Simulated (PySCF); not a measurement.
## Geometry relaxation, with input and output: C2H10NSi2

C2H10NSi2, multiplicity 2, computed with PBE0-D3(BJ)/def2-SVP geometry optimisation, gas phase (PySCF 2.14.0).

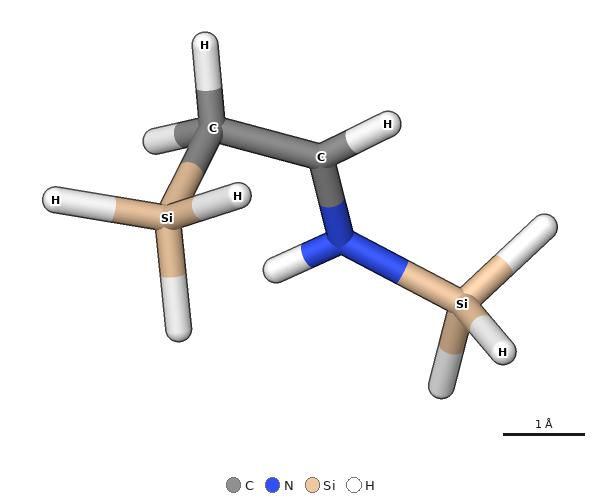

Figure 1. The structure as given in the input (stick view, seen at a tilt).

## The input
```
{"job": {"xc": "PBE0", "basis": "def2-SVP", "d3": "d3bj", "grid": 2, "kind": "geom", "shake": 0.01}, "charge": 0, "multiplicity": 2}
C      0.286273     0.471620    -0.673650
N      1.118603    -0.416524    -0.117383
Si     2.420335    -0.074796     0.940720
C     -0.995746     0.089337    -1.237657
Si    -2.318943    -0.036136     0.188187
H      0.461422     1.535568    -0.463259
H      0.864632    -1.369546    -0.295566
H      3.016653    -1.387132     1.215606
H      1.979222     0.609929     2.189997
H      3.390854     0.815094     0.282594
H     -1.379487     0.805070    -1.966938
H     -0.941516    -0.883852    -1.718118
H     -1.809543    -0.967268     1.169241
H     -3.629790    -0.510546    -0.275866
H     -2.473893     1.293811     0.776765
```

The first line tells a small driver script what to run in PySCF; the rest is the geometry in Å.

Launch command:
```bash
OMP_NUM_THREADS=1 python <driver script> task.json out
```

## Log
```
step   0  E = -715.23119491  max force = 0.047367
step   1  E = -715.23816789  max force = 0.006900
step   2  E = -715.23773516  max force = 0.009627
step   3  E = -715.23824558  max force = 0.004086
step   4  E = -715.23840965  max force = 0.001399
step   5  E = -715.23842928  max force = 0.000577
step   6  E = -715.23844919  max force = 0.000785
step   7  E = -715.23847536  max force = 0.001140
step   8  E = -715.23850176  max force = 0.001119
step   9  E = -715.23852065  max force = 0.000521
step  10  E = -715.23852959  max force = 0.000252
optimisation converged
```

## Trajectory as extended XYZ (Å, eV, eV/Å), 11 frames, from step=0 to step=10
```
15
Properties=species:S:1:pos:R:3:forces:R:3 step=0 energy=-19462.43214
C     0.2863    0.4716   -0.6736   -0.6231   2.4357  -0.8180
N     1.1186   -0.4165   -0.1174    0.5539  -1.2201   0.4897
Si    2.4203   -0.0748    0.9407    0.2611   0.1419   0.4202
C    -0.9958    0.0893   -1.2377   -1.1405  -0.1553   0.6978
Si   -2.3189   -0.0361    0.1882    0.5329   0.2407  -1.1815
H     0.4614    1.5356   -0.4633    0.1011  -0.1529   0.0212
H     0.8646   -1.3696   -0.2956    0.0442  -0.6402  -0.0244
H     3.0166   -1.3871    1.2156    0.2618  -0.3592   0.1989
H     1.9792    0.6099    2.1900   -0.0298   0.0191   0.1381
H     3.3908    0.8151    0.2826    0.3460   0.2855  -0.1653
H    -1.3795    0.8051   -1.9669    0.0078   0.2174  -0.2628
H    -0.9415   -0.8839   -1.7181   -0.0308  -0.5616  -0.3935
H    -1.8095   -0.9673    1.1692    0.3255  -0.6069   0.7400
H    -3.6298   -0.5105   -0.2759   -0.5377  -0.1816  -0.1607
H    -2.4739    1.2938    0.7768   -0.0724   0.5375   0.3003
15
Properties=species:S:1:pos:R:3:forces:R:3 step=1 energy=-19462.62188
C     0.4103    0.7734   -0.7440   -0.1233  -0.3548  -0.0407
N     1.2249   -0.1708   -0.1311    0.0534   0.0643  -0.0036
Si    2.5688    0.1665    0.9195    0.1229  -0.0112   0.1497
C    -0.9390    0.3538   -1.2114    0.1483   0.0971  -0.2495
Si   -2.1767    0.1932    0.2170   -0.1901   0.0674   0.1234
H     0.5989    1.8150   -0.4865    0.0392   0.1497   0.0428
H     1.0111   -1.1384   -0.3440   -0.0229  -0.0075  -0.0505
H     3.1956   -1.1475    1.2548   -0.0492   0.0185  -0.0261
H     2.1136    0.8459    2.1737    0.0375   0.0288  -0.0062
H     3.5891    1.0488    0.2687   -0.0412   0.0068  -0.0077
H    -1.3284    1.0817   -1.9454   -0.0493  -0.0592   0.0766
H    -0.8806   -0.6163   -1.7453   -0.0276   0.0596   0.0428
H    -1.6535   -0.7484    1.2510    0.0352  -0.0646  -0.0088
H    -3.5213   -0.3026   -0.2354    0.0636   0.0182   0.0036
H    -2.3609    1.5260    0.8749    0.0035  -0.0131  -0.0458
15
Properties=species:S:1:pos:R:3:forces:R:3 step=2 energy=-19462.61011
C     0.3984    0.7040   -0.7114    0.1516   0.4950   0.0370
N     1.2593   -0.2010   -0.1018   -0.3527  -0.2288  -0.1365
Si    2.6148    0.1866    0.9226    0.0049   0.0218   0.0266
C    -0.9583    0.3498   -1.2108    0.2440  -0.3085   0.0735
Si   -2.2273    0.2046    0.2006   -0.0349   0.0028   0.0560
H     0.5945    1.7489   -0.4528   -0.0138   0.0613  -0.0458
H     1.0734   -1.1764   -0.3076    0.0299  -0.0428  -0.0007
H     3.2782   -1.1085    1.2501   -0.0263  -0.0073  -0.0100
H     2.1797    0.8729    2.1799    0.0091   0.0107  -0.0070
H     3.5882    1.0902    0.2330   -0.0111   0.0101  -0.0059
H    -1.3180    1.1073   -1.9266    0.0448   0.0139   0.0394
H    -0.9349   -0.6080   -1.7646   -0.0530  -0.0125   0.0081
H    -1.7510   -0.7925    1.2085    0.0075  -0.0163  -0.0159
H    -3.5783   -0.2251   -0.2870   -0.0038   0.0008  -0.0026
H    -2.3668    1.5275    0.8847    0.0038  -0.0001  -0.0160
15
Properties=species:S:1:pos:R:3:forces:R:3 step=3 energy=-19462.62400
C     0.4049    0.7373   -0.7316    0.0270   0.1154   0.0203
N     1.2432   -0.1865   -0.1189   -0.1557  -0.0832  -0.0690
Si    2.5913    0.1769    0.9222    0.0435   0.0012   0.0730
C    -0.9496    0.3510   -1.2128    0.2101  -0.1136  -0.0626
Si   -2.2013    0.1998    0.2094   -0.0964   0.0349   0.0862
H     0.5946    1.7808   -0.4679    0.0079   0.0743  -0.0159
H     1.0439   -1.1584   -0.3283    0.0068  -0.0219  -0.0232
H     3.2376   -1.1275    1.2518   -0.0348   0.0028  -0.0174
H     2.1434    0.8557    2.1792    0.0219   0.0209  -0.0078
H     3.5875    1.0732    0.2551   -0.0260   0.0082  -0.0073
H    -1.3240    1.0933   -1.9378   -0.0088  -0.0104   0.0489
H    -0.9098   -0.6130   -1.7561   -0.0409   0.0078   0.0202
H    -1.6986   -0.7680    1.2316    0.0173  -0.0390  -0.0164
H    -3.5501   -0.2632   -0.2577    0.0259   0.0063   0.0004
H    -2.3611    1.5290    0.8785    0.0022  -0.0038  -0.0296
15
Properties=species:S:1:pos:R:3:forces:R:3 step=4 energy=-19462.62846
C     0.4106    0.7564   -0.7444   -0.0114   0.0591   0.0189
N     1.2299   -0.1780   -0.1235   -0.0052   0.0012   0.0373
Si    2.5753    0.1729    0.9297   -0.0093  -0.0155  -0.0210
C    -0.9403    0.3537   -1.2178    0.0468   0.0159   0.0212
Si   -2.1850    0.1943    0.2172    0.0269  -0.0073   0.0203
H     0.6007    1.8042   -0.4822   -0.0136  -0.0719  -0.0348
H     1.0199   -1.1473   -0.3371    0.0158   0.0123  -0.0048
H     3.1934   -1.1418    1.2635   -0.0004  -0.0130   0.0079
H     2.1399    0.8703    2.1805   -0.0046   0.0051  -0.0079
H     3.5822    1.0517    0.2571    0.0033   0.0111  -0.0016
H    -1.3333    1.0892   -1.9372   -0.0210   0.0235  -0.0073
H    -0.9008   -0.6115   -1.7558   -0.0019  -0.0215  -0.0045
H    -1.6610   -0.7763    1.2288   -0.0102   0.0007  -0.0164
H    -3.5288   -0.2811   -0.2434   -0.0158  -0.0053  -0.0056
H    -2.3508    1.5236    0.8812    0.0006   0.0057  -0.0016
15
Properties=species:S:1:pos:R:3:forces:R:3 step=5 energy=-19462.62900
C     0.4113    0.7572   -0.7454   -0.0125  -0.0127   0.0022
N     1.2279   -0.1774   -0.1211   -0.0059   0.0048   0.0296
Si    2.5743    0.1731    0.9298    0.0030  -0.0066  -0.0115
C    -0.9394    0.3559   -1.2180    0.0099   0.0125  -0.0046
Si   -2.1822    0.1920    0.2180    0.0053  -0.0033   0.0060
H     0.6030    1.8035   -0.4881    0.0044   0.0016  -0.0128
H     1.0173   -1.1466   -0.3331    0.0091   0.0015  -0.0101
H     3.1866   -1.1430    1.2718   -0.0027   0.0000   0.0030
H     2.1388    0.8796    2.1753   -0.0014   0.0041  -0.0017
H     3.5839    1.0467    0.2537    0.0031   0.0007   0.0019
H    -1.3348    1.0943   -1.9343   -0.0069   0.0014   0.0048
H    -0.9022   -0.6091   -1.7580    0.0010  -0.0021  -0.0024
H    -1.6596   -0.7856    1.2223   -0.0055  -0.0033  -0.0041
H    -3.5281   -0.2793   -0.2440   -0.0021   0.0012  -0.0010
H    -2.3449    1.5191    0.8877    0.0011   0.0001   0.0008
15
Properties=species:S:1:pos:R:3:forces:R:3 step=6 energy=-19462.62954
C     0.4126    0.7565   -0.7468   -0.0028  -0.0401  -0.0083
N     1.2242   -0.1774   -0.1150   -0.0111   0.0063   0.0200
Si    2.5740    0.1750    0.9300    0.0083   0.0058  -0.0003
C    -0.9387    0.3601   -1.2188   -0.0276  -0.0003  -0.0087
Si   -2.1799    0.1867    0.2185   -0.0088  -0.0004  -0.0135
H     0.6095    1.8027   -0.4984    0.0142   0.0404   0.0009
H     1.0123   -1.1470   -0.3229    0.0035  -0.0062  -0.0131
H     3.1748   -1.1421    1.2895   -0.0004   0.0068  -0.0006
H     2.1424    0.9016    2.1652    0.0002   0.0011   0.0013
H     3.5900    1.0345    0.2444    0.0035  -0.0099   0.0025
H    -1.3363    1.1049   -1.9278    0.0054  -0.0130   0.0086
H    -0.9066   -0.6024   -1.7644    0.0058   0.0119  -0.0034
H    -1.6627   -0.8076    1.2083   -0.0003  -0.0043   0.0076
H    -3.5291   -0.2723   -0.2479    0.0075   0.0062   0.0018
H    -2.3344    1.5073    0.9028    0.0025  -0.0044   0.0052
15
Properties=species:S:1:pos:R:3:forces:R:3 step=7 energy=-19462.63025
C     0.4142    0.7574   -0.7490    0.0137  -0.0449  -0.0126
N     1.2161   -0.1748   -0.1021   -0.0165   0.0005   0.0070
Si    2.5746    0.1786    0.9306    0.0088   0.0209   0.0106
C    -0.9385    0.3680   -1.2199   -0.0586  -0.0125  -0.0031
Si   -2.1770    0.1752    0.2181   -0.0187   0.0020  -0.0293
H     0.6217    1.8048   -0.5180    0.0169   0.0584   0.0118
H     0.9999   -1.1451   -0.3020    0.0000  -0.0118  -0.0120
H     3.1507   -1.1400    1.3236    0.0018   0.0102  -0.0047
H     2.1553    0.9449    2.1459    0.0010  -0.0023   0.0024
H     3.6061    1.0040    0.2258    0.0047  -0.0182   0.0014
H    -1.3390    1.1232   -1.9164    0.0138  -0.0214   0.0062
H    -0.9125   -0.5883   -1.7774    0.0099   0.0203  -0.0052
H    -1.6704   -0.8489    1.1821    0.0049  -0.0030   0.0160
H    -3.5315   -0.2603   -0.2567    0.0138   0.0095   0.0027
H    -2.3176    1.4815    0.9321    0.0045  -0.0076   0.0089
15
Properties=species:S:1:pos:R:3:forces:R:3 step=8 energy=-19462.63097
C     0.4165    0.7584   -0.7495    0.0173  -0.0335  -0.0169
N     1.2042   -0.1724   -0.0831   -0.0147   0.0031   0.0008
Si    2.5759    0.1847    0.9307    0.0106   0.0183   0.0168
C    -0.9389    0.3789   -1.2204   -0.0575  -0.0177   0.0042
Si   -2.1754    0.1590    0.2158   -0.0189   0.0034  -0.0297
H     0.6387    1.8073   -0.5390    0.0107   0.0469   0.0171
H     0.9819   -1.1437   -0.2719   -0.0023  -0.0067  -0.0091
H     3.1199   -1.1326    1.3703    0.0044   0.0075  -0.0045
H     2.1767    1.0053    2.1168   -0.0005  -0.0029   0.0000
H     3.6283    0.9576    0.1973    0.0035  -0.0181  -0.0007
H    -1.3404    1.1476   -1.9007    0.0135  -0.0196   0.0001
H    -0.9183   -0.5671   -1.7961    0.0093   0.0187  -0.0042
H    -1.6847   -0.9038    1.1457    0.0069  -0.0011   0.0157
H    -3.5358   -0.2421   -0.2714    0.0126   0.0088   0.0018
H    -2.2965    1.4433    0.9720    0.0052  -0.0072   0.0086
15
Properties=species:S:1:pos:R:3:forces:R:3 step=9 energy=-19462.63148
C     0.4170    0.7634   -0.7494    0.0204  -0.0009  -0.0091
N     1.1929   -0.1646   -0.0647   -0.0133  -0.0073  -0.0027
Si    2.5789    0.1889    0.9315    0.0050   0.0167   0.0061
C    -0.9400    0.3882   -1.2207   -0.0268  -0.0103   0.0070
Si   -2.1752    0.1434    0.2121   -0.0095   0.0025  -0.0138
H     0.6494    1.8140   -0.5550   -0.0029   0.0145   0.0157
H     0.9629   -1.1361   -0.2439    0.0010  -0.0071  -0.0030
H     3.0894   -1.1270    1.4130    0.0005   0.0023  -0.0027
H     2.2034    1.0591    2.0892   -0.0010  -0.0007  -0.0013
H     3.6527    0.9051    0.1722    0.0035  -0.0104  -0.0008
H    -1.3426    1.1663   -1.8889    0.0054  -0.0083  -0.0054
H    -0.9197   -0.5479   -1.8124    0.0047   0.0068  -0.0013
H    -1.6969   -0.9497    1.1138    0.0043   0.0008   0.0069
H    -3.5392   -0.2291   -0.2856    0.0050   0.0046   0.0001
H    -2.2811    1.4063    1.0053    0.0038  -0.0033   0.0044
15
Properties=species:S:1:pos:R:3:forces:R:3 step=10 energy=-19462.63172
C     0.4176    0.7646   -0.7459    0.0040   0.0057  -0.0130
N     1.1870   -0.1642   -0.0549   -0.0024   0.0029   0.0062
Si    2.5807    0.1919    0.9302    0.0054  -0.0048  -0.0001
C    -0.9401    0.3928   -1.2201    0.0023  -0.0018   0.0028
Si   -2.1767    0.1363    0.2087   -0.0003   0.0002   0.0013
H     0.6532    1.8154   -0.5528   -0.0096  -0.0060   0.0128
H     0.9541   -1.1361   -0.2295    0.0016   0.0044  -0.0032
H     3.0769   -1.1207    1.4346    0.0001  -0.0014   0.0026
H     2.2174    1.0882    2.0715   -0.0023   0.0021  -0.0041
H     3.6637    0.8773    0.1557    0.0014  -0.0020  -0.0010
H    -1.3410    1.1759   -1.8830   -0.0009   0.0005  -0.0056
H    -0.9187   -0.5374   -1.8209    0.0006  -0.0027   0.0030
H    -1.7059   -0.9713    1.0973    0.0003   0.0013  -0.0013
H    -3.5420   -0.2200   -0.2955   -0.0019   0.0009  -0.0005
H    -2.2742    1.3877    1.0209    0.0015   0.0008   0.0001
```

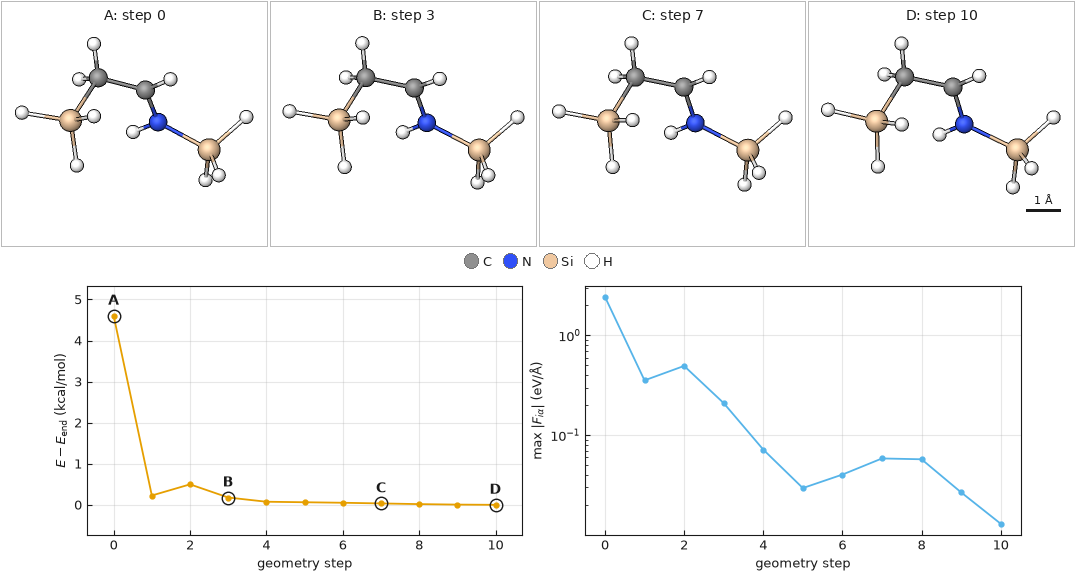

Figure 2. Frames of the relaxation (ball-and-stick view, seen at a tilt) above the curves, on which the letters mark them (steps are counted from 0).

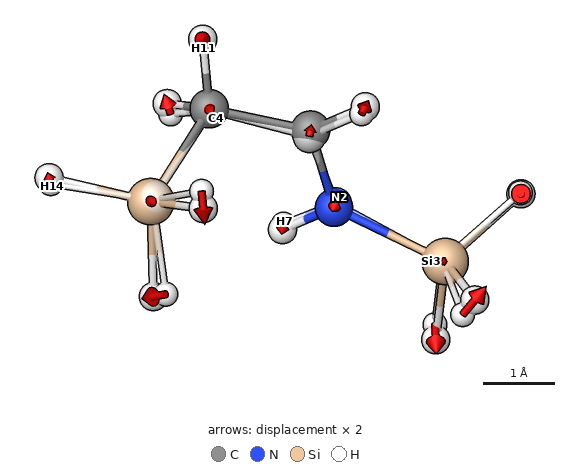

Figure 3. Start (faint) and end (solid) with the displacements as red arrows, magnified 2 times (ball-and-stick view, seen at a tilt). The two geometries are laid on each other by the best rigid fit. The largest moves after the best rigid fit, 0.28 Å, are those of H8 and H9. By element the largest moves are H 0.28 Å, N 0.09 Å, C 0.09 Å, Si 0.08 Å. Among the contacts that change: C1–N2 1.338 → 1.390 Å, Si5–H13 1.445 → 1.496 Å, C4–Si5 1.949 → 1.907 Å, C1–C4 1.452 → 1.485 Å. Among the angles that change: C1–C4–Si5 109.4° → 112.8°, C1–C4–H11 113.4° → 110.3°, N2–C1–C4 122.4° → 119.8°. The energy falls by 4.60 kcal/mol in 10 geometry steps. The largest force component goes from 2.4 to 0.013 eV/Å. (Atoms are counted from 1 in the order of the input.)

## Results in brief

```csv
quantity,value
outcome,converged
total energy,−715.238530 hartree
⟨S²⟩,0.754
dipole moment,0.84 D
point group,C1
hardware,"1 CPU thread, shared host"
wall time,3 min
peak memory,0.71 GiB
```

Hardware used: one thread of Arm Neoverse V1. The machine was shared with other jobs.
